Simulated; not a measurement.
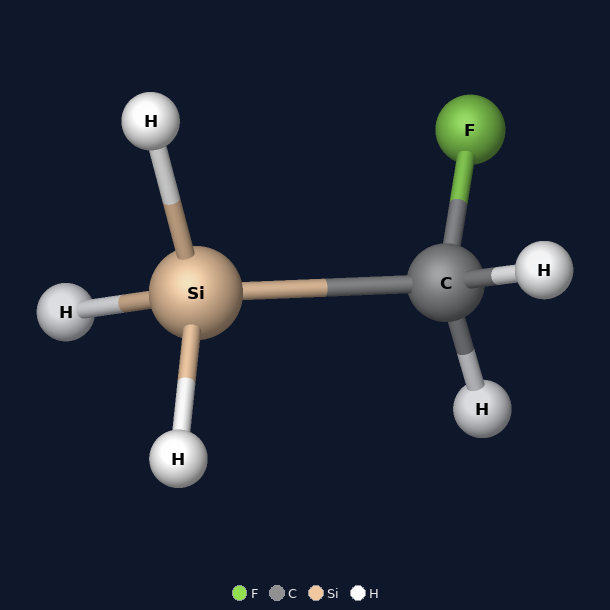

Ball-and-stick drawing of a structure. Every bond is drawn as one stick, whatever its order.

The geometry was computed by an optimisation with PBE0-D4/def2-TZVP. No frequency run is at hand to confirm it as a minimum.

What does the picture show?

The molecule is CH5FSi. This geometry has Cs symmetry. Coordination: 1 C tetrahedral; 1 Si tetrahedral.

The PBE0-D4/def2-TZVP run behind this (8 atoms in its input) needed 11 s of wall time on 2 threads of Arm Neoverse V1. The host was shared, and the program was a development build.
